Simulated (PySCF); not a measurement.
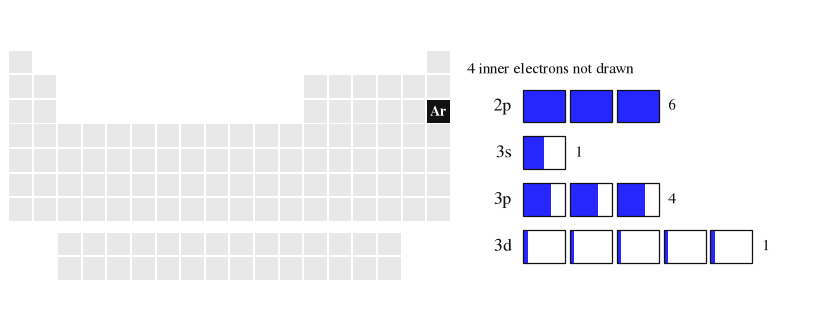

*Left, the place of argon in the periodic table; right, the outer shells of the nominal configuration: a box for each of the 2l + 1 orbitals, shaded by the share of the shell that is filled, with the electron count at the right.*

**Run report: Ar²⁺, atomic calculation**

Ar²⁺, configuration 1s2 2s2 2p6 3s1 3p4 3d1, multiplicity 5. Computed at this level: unrestricted TPSSh, aug-cc-pCVTZ-DK, spin-free X2C-1e, Gaussian nucleus (PySCF).

The input:
```python
from pyscf import gto, scf, dft, mp, cc
import basis_set_exchange as bse
mol = gto.M(atom="Ar 0 0 0", charge=2, spin=4, symmetry="D2h",
            basis=gto.basis.parse(bse.get_basis("aug-cc-pCVTZ-DK", elements=["Ar"], fmt="nwchem")),
            nucmod="G")
mf = dft.UKS(mol, xc="TPSSH").sfx2c1e()
mf.irrep_nelec = {'Ag': (3, 2), 'B2g': (1, 0), 'B1u': (2, 1), 'B2u': (2, 2), 'B3u': (2, 1)}
mf.kernel()
```

The script is an equivalent of what the driver set up; the driver started from orbitals of its own, so the log can be shorter than this script's would be, and it computed the properties (radii, ⟨L²⟩, response) afterwards. It held the occupations shell by shell, which the script's counts by irreducible representation don't always enforce.

The program's output (extracts):
```
damping factor = 0
level_shift factor = 0
DIIS = <class 'pyscf.scf.diis.CDIIS'>
diis_start_cycle = 1
diis_space = 10
diis_damp = 0
SCF conv_tol = 1e-09
SCF conv_tol_grad = None
number electrons alpha = 10  beta = 6
XC functionals = TPSSH
    V. N. Staroverov, G. E. Scuseria, J. Tao, and J. P. Perdew.,  J. Chem. Phys. 119, 12129 (2003)
cycle= 1 E= -526.612991481068  delta_E= -0.00848  |g|= 0.014  |ddm|= 0.177
cycle= 2 E= -526.613057408902  delta_E= -6.59e-05  |g|= 0.00383  |ddm|= 0.016
cycle= 3 E= -526.613061625024  delta_E= -4.22e-06  |g|= 0.00147  |ddm|= 0.00412
cycle= 4 E= -526.613061942515  delta_E= -3.17e-07  |g|= 0.00012  |ddm|= 0.000782
cycle= 5 E= -526.613061947085  delta_E= -4.57e-09  |g|= 5.88e-06  |ddm|= 0.000118
cycle= 6 E= -526.613061947097  delta_E= -1.18e-11  |g|= 4.24e-07  |ddm|= 6.97e-06
converged SCF energy = -526.613061947097  <S^2> = 6.0018572  2S+1 = 5.0007428
```

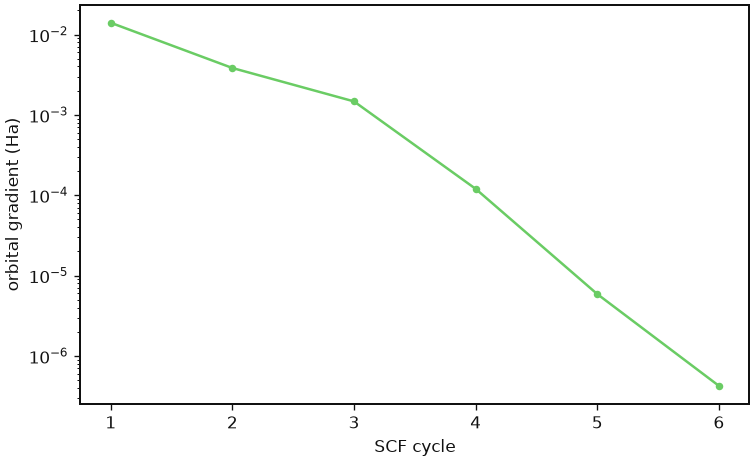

*Convergence: orbital gradient against the SCF cycle.*

The residual falls at every step. It goes from 0.014 to 4.2×10⁻⁷ in 6 steps.

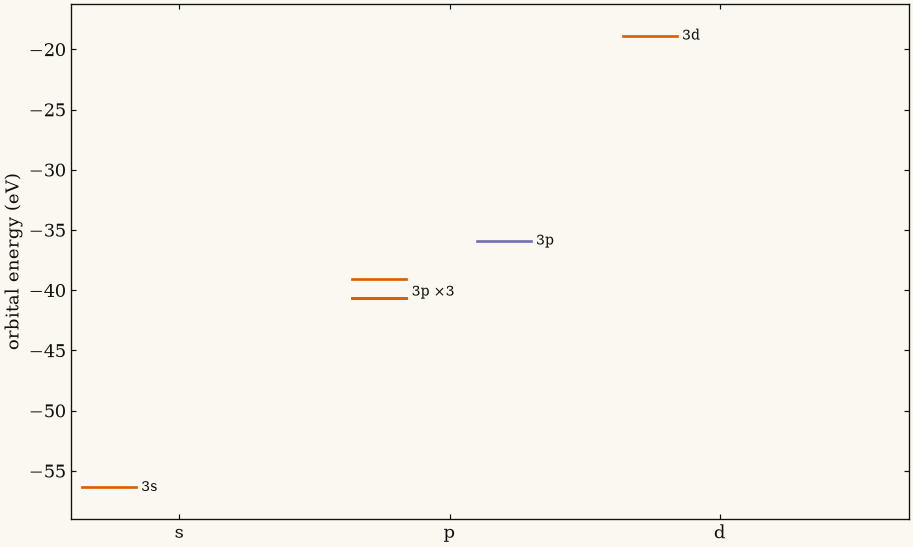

*Orbital energies of the mean field, from the top down to −56.4 eV, by angular momentum, α spin at the left of each column and β at the right; ×n counts the orbitals under one label. Empty levels that the record names by l alone aren't drawn.*

The highest filled orbital is 3d α at −18.9 eV, the lowest empty one s β at −48.3 eV.

Summary:

```tsv
quantity	value
outcome	converged
total energy	−526.613062 hartree
⟨S²⟩	6.002
⟨L²⟩	8.02
SCF iterations	6
hardware	1 CPU thread, shared host
CPU time	3.5 s (integrals apart)
```

Notes:

The driver held the occupations shell by shell, and empty s levels lie below the filled 3p. This is not the ground configuration of the species. ⟨L²⟩ departs from that of the intended term, so the determinant mixes terms.
